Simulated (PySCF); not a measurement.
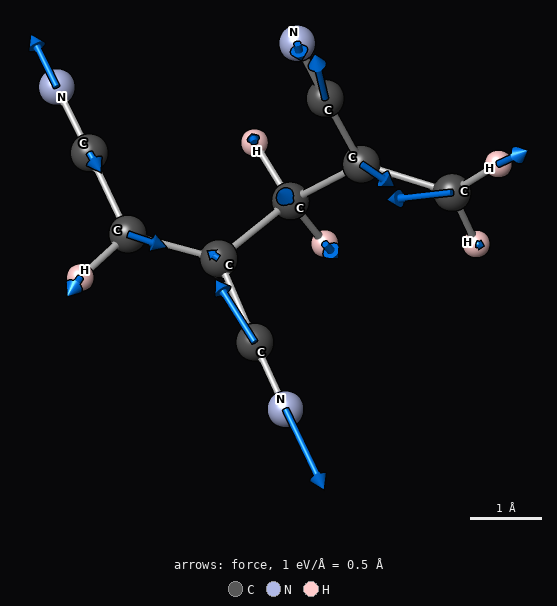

Starting geometry of C8H5N3 with the computed forces as blue arrows. A ball-and-stick model, seen face on.

The start comes from GFN2-xTB. Its atoms were then displaced at random by about 0.01 Å.

These are results of PBE0-D3(BJ)/def2-SVP geometry optimisation, gas phase (PySCF), not measurements. 

What follows when this structure is relaxed?

It isn't relaxed: the largest force vector, on an N atom, is 2.81 eV/Å. The final displacements have little in common with the starting forces (cosine between the two patterns 0.17). After 7 geometry steps the energy has fallen by 3.68 kcal/mol. The atom that moves furthest after the best rigid fit is an N atom (0.14 Å). Largest moves by element: N 0.14 Å, H 0.13 Å, C 0.10 Å. Some distances before and after: C–H 1.057 → 1.092 Å, C–C 1.409 → 1.435 Å, C–C 1.398 → 1.423 Å, C–H 1.076 → 1.100 Å. Among the angles between lasting bonds that change: H–C–H 121.2° → 118.1°, C–C–H 117.5° → 120.6°, C–C–C 108.5° → 111.4°.

The PBE0-D3(BJ)/def2-SVP geometry optimisation behind this (16 atoms in its input) took 1.9 min (wall time) on one thread of AMD EPYC 7R13, with a peak memory of 0.74 GiB. The host was shared with other jobs.
